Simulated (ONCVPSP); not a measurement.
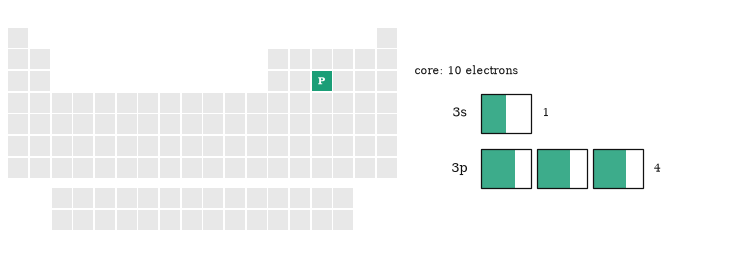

**Figure 1.** Left, the place of phosphorus in the periodic table; right, the valence shells of the reference configuration: a box for each of the 2l + 1 orbitals, shaded by the share of the shell that is filled, with the electron count at the right. The shells are those of the unaltered input.

## Pseudopotential generation for P

- system: phosphorus (P, Z = 15), core [Ne], reference valence 3s1 3p4, valence charge 5. (This line and the method describe the unaltered input from which the odd one was made.)
- method: ONCV potential, Wu-Cohen, non-relativistic, made with ONCVPSP 4.0.1

The input:
```
# ATOM AND REFERENCE CONFIGURATION
# atsym  z   nc   nv     iexc    psfile
  P 15.00    3    2  -118130      upf
#
#   n    l    f
    1    0    2.00
    2    0    2.00
    2    1    6.00
    3    0    1.00
    3    1    4.00
#
# PSEUDOPOTENTIAL AND OPTIMIZATION
# lmax
    1
#
#   l,   rc,      ep,       ncon, nbas, qcut
    0    1.20    0.00    3    6    5.40
    1    1.25    0.00    3    6    7.40
#
# LOCAL POTENTIAL
# lloc, lpopt,  rc(5),   dvloc0
    5    5    0.75   -1.00
#
# VANDERBILT-KLEINMAN-BYLANDER PROJECTORs
# l, nproj, debl
    0    3    2.10
    1    2    0.60
#
# MODEL CORE CHARGE
# icmod, fcfact, rcfact
    0    0.00    0.00
#
# LOG DERIVATIVE ANALYSIS
# epsh1, epsh2, depsh
   -2.00    5.00    0.02
#
# OUTPUT GRID
# rlmax, drl
    6.00    0.01
#
# TEST CONFIGURATIONS
# ncnf
    4
# nvcnf
#   n    l    f
    2
    3    0    2.00
    3    1    3.00
#
    2
    3    0    2.00
    3    1    2.00
#
    2
    3    0    2.00
    3    1    1.00
#
    2
    3    0    2.00
    3    1    0.00
#
```

The log's header says scalar-relativistic, as this program prints it for non-relativistic runs too.

Hardware: 1 CPU thread, shared host.

Run as:
```bash
oncvpspnr.x < P.dat > P.out
```

Log (extracts):
```
ONCVPSP  (Optimized Norm-Conservinng Vanderbilt PSeudopotential)
scalar-relativistic version 4.0.1

ONCVPSP  (Optimized Norm-Conservinng Vanderbilt PSeudopotential)
scalar-relativistic version 4.0.1 03/01/2019

While it is not required under the terms of the GNU GPL, it is
suggested that you cite D. R. Hamann, Phys. Rev. B 88, 085117 (2013)
in any publication utilizing these pseudopotentials.

test_data: must have 0 <= lloc <= lmax or lloc == 4
ERROR: test_data found   1 ERROR; stopping
```

Outcome:

- outcome: refused by the program

What went wrong:

One thing in this input was made wrong on purpose: lloc set to 5. The generator stopped with the message “test_data: must have 0 <= lloc <= lmax or lloc == 4”.

Run time: the ONCVPSP run behind this lasted 0.01 s of wall time on one thread (processor not recorded).
